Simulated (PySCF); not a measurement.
C$_{3}$H$_{5}$ClS: NMR shielding calculation

The run: NMR shielding calculation of C$_{3}$H$_{5}$ClS, SMILES C=C(Cl)SC. Method and program: GIAO PBE0/pcSseg-1 NMR shielding, non-relativistic, gas phase (PySCF 2.14.0).

The geometry comes from this level: GFN2-xTB, NEB image 6 of 0 to 8. It belongs to a series of runs on one base structure; here: NEB image 6 of 0 to 8. Figures and captions count atoms from 1; the log counts them from 0 in places.

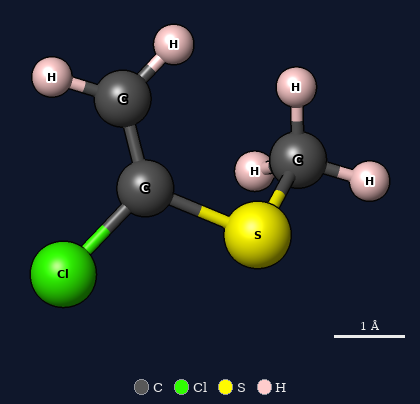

*The input geometry (ball-and-stick view, seen at a tilt).*

Bond lengths as drawn: C–C 1.32 Å, C–Cl 1.73 Å, C–H 1.07 to 1.09 Å and C–S 1.77 to 1.82 Å.

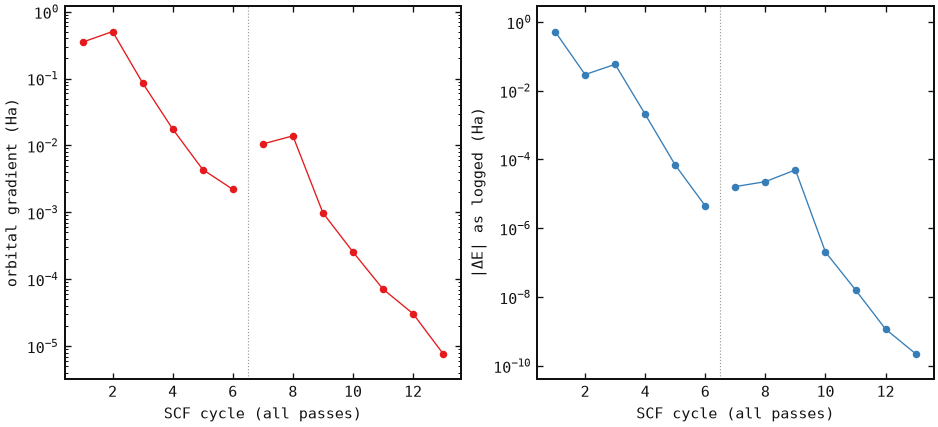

*Convergence of the self-consistent field: orbital gradient and size of the energy change against the SCF cycle. The dotted line marks the change from a coarse to the final integration grid.*

The first 6 cycles use a coarse grid, the final grid takes over at cycle 7, and the field converges after 13 cycles in all.

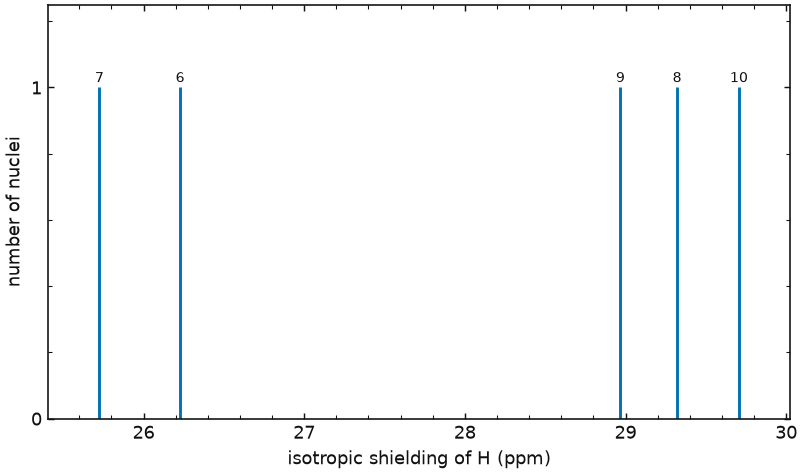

*Isotropic shieldings of the hydrogen nuclei in this fixed geometry, labelled by atom number; shielding grows to the right, so chemical shift grows to the left.*

The least shielded is H7 (25.7 ppm), the most shielded H10 (29.7 ppm).

The input and output of the run follow.

**The input**
```
{"job": {"kind": "nmr", "xc": "PBE0", "basis": "pcSseg-1", "pop": false}, "charge": 0, "multiplicity": 1}
C     -1.543200    -0.235400     0.006900
C     -0.762000    -0.564100     1.023600
Cl    -1.162400    -1.883300     2.070200
S      0.727400     0.258400     1.509300
C      1.504600     0.601900    -0.099400
H     -1.337800     0.617400    -0.614300
H     -2.422600    -0.809000    -0.223400
H      0.833900     1.174600    -0.728600
H      1.775300    -0.337300    -0.571800
H      2.395700     1.181400     0.120100
```

The first line tells a small driver script what to run in PySCF; the rest is the geometry in Å.

Run as:
```bash
OMP_NUM_THREADS=1 python <driver script> task.json out
```

**The program's output**
```
coarse grid: 9608 points
cycle   1  E = -975.1354691165  dE =  5.253e-01  |g| = 3.492e-01  |ddm| = 2.998e+00
cycle   2  E = -975.1060740371  dE =  2.940e-02  |g| = 5.042e-01  |ddm| = 6.271e-01
cycle   3  E = -975.1644605553  dE = -5.839e-02  |g| = 8.578e-02  |ddm| = 4.306e-01
cycle   4  E = -975.1665235075  dE = -2.063e-03  |g| = 1.760e-02  |ddm| = 1.230e-01
cycle   5  E = -975.1665921571  dE = -6.865e-05  |g| = 4.367e-03  |ddm| = 2.237e-02
cycle   6  E = -975.1665966141  dE = -4.457e-06  |g| = 2.208e-03  |ddm| = 7.987e-03
final grid: 83976 points
cycle   7  E = -975.1986128054  dE = -1.623e-05  |g| = 1.051e-02  |ddm| = 2.219e-02
cycle   8  E = -975.1985902157  dE =  2.259e-05  |g| = 1.391e-02  |ddm| = 2.274e-02
cycle   9  E = -975.1986398426  dE = -4.963e-05  |g| = 9.819e-04  |ddm| = 1.463e-02
cycle  10  E = -975.1986400453  dE = -2.027e-07  |g| = 2.562e-04  |ddm| = 1.382e-03
cycle  11  E = -975.1986400614  dE = -1.609e-08  |g| = 7.142e-05  |ddm| = 2.960e-04
cycle  12  E = -975.1986400625  dE = -1.165e-09  |g| = 3.058e-05  |ddm| = 1.041e-04
cycle  13  E = -975.1986400628  dE = -2.237e-10  |g| = 7.714e-06  |ddm| = 3.128e-05
converged SCF energy = -975.1986400628

GIAO shielding tensors (ppm)
atom      isotropic    diamagn.    paramagn.     s11        s22        s33       span
  0 C       65.757     253.175    -187.418    -47.674     89.952    154.993    202.666
  1 C       28.397     257.240    -228.843    -74.982     67.850     92.323    167.305
  2 Cl     624.467    1145.258    -520.791    419.036    494.705    959.661    540.625
  3 S      452.735    1054.887    -602.152    256.688    365.754    735.762    479.074
  4 C      160.939     250.837     -89.898    138.487    159.069    185.262     46.775
  5 H       26.228      31.523      -5.295     23.069     24.006     31.608      8.539
  6 H       25.725      29.349      -3.623     22.050     24.009     31.118      9.068
  7 H       29.321      31.161      -1.840     24.385     27.969     35.610     11.226
  8 H       28.968      30.081      -1.113     23.753     27.611     35.541     11.788
  9 H       29.706      28.813       0.893     25.068     26.457     37.595     12.527
```

**Key numbers**

```json
{"quantity": "outcome", "value": "converged"}
{"quantity": "total energy", "value": "−975.198640 hartree"}
{"quantity": "HOMO", "value": "−6.66 eV"}
{"quantity": "LUMO", "value": "−0.53 eV"}
{"quantity": "dipole moment", "value": "2.66 D"}
{"quantity": "isotropic shielding, C", "value": "28.4 to 160.9 ppm"}
{"quantity": "isotropic shielding, Cl", "value": "624.5 ppm"}
{"quantity": "isotropic shielding, S", "value": "452.7 ppm"}
{"quantity": "isotropic shielding, H", "value": "25.7 to 29.7 ppm"}
{"quantity": "hardware", "value": "1 CPU thread, shared host"}
{"quantity": "wall time", "value": "23 s"}
{"quantity": "peak memory", "value": "0.6 GiB"}
```

Hardware used: one thread of Intel Xeon at 2.5 GHz. The machine was shared with other jobs.
